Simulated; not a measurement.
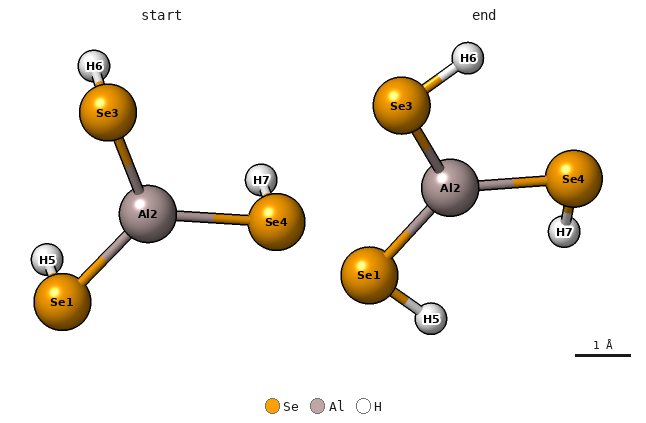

The structure of AlH3Se3 (coarse preliminary run) before (left) and after (right) a relaxation, at one scale.

The picture is a ball-and-stick view, seen at a tilt.

The start comes from a force field.

Level of theory: RKS PBE-D4/def2-SVP.

The input:
```yaml
crystal:
  periodic: [false, false, false]
  atoms:
    - {symbol: Se, position_ang: [-2.434100, 0.040700, 0.262100]}
    - {symbol: Al, position_ang: [-0.196200, -0.634400, 0.154600]}
    - {symbol: Se, position_ang: [1.149400, -0.520800, 2.107800]}
    - {symbol: Se, position_ang: [0.809200, -1.405600, -1.919700]}
    - {symbol: H, position_ang: [-2.058500, 1.510200, -0.131100]}
    - {symbol: H, position_ang: [1.605900, 0.925000, 1.757600]}
    - {symbol: H, position_ang: [1.185600, 0.016900, -2.277000]}
basis:
  gaussian: {orbitals: def2-SVP}
hamiltonian: {xc: pbe, dispersion: d4}
relax: {f_tol: 0.03, max_steps: 200}
```

### Summarise the run.

Over 14 accepted moves (15 points after the start) the energy falls by 0.879 eV. The largest force component goes from 1.3 to 0.011 eV/Å. The line search rejected the trial step at point 14 of the run, counted from 0. The forces were under the threshold at step 12 (counted from 0), but the run went on from there. The largest move after the best rigid fit is that of H5, 1.57 Å. By element the largest moves are H 1.57 Å, Se 0.97 Å, Al 0.69 Å. Near-neighbour distances that change, for instance: Al2–Se4 2.431 → 2.335 Å, Se1–H5 1.567 → 1.486 Å, Se3–H6 1.556 → 1.487 Å, Al2–Se3 2.375 → 2.331 Å. Among the angles between lasting bonds that change: Se1–Al2–Se3 119.4° → 116.3°, Se1–Al2–Se4 121.8° → 124.4°. Among other motions, groups turn about Se1–Al2 by about 100°, Al2–Se4 by about 80°, Al2–Se3 by about 75°. The run took of the order of 80 core-seconds on a shared host.
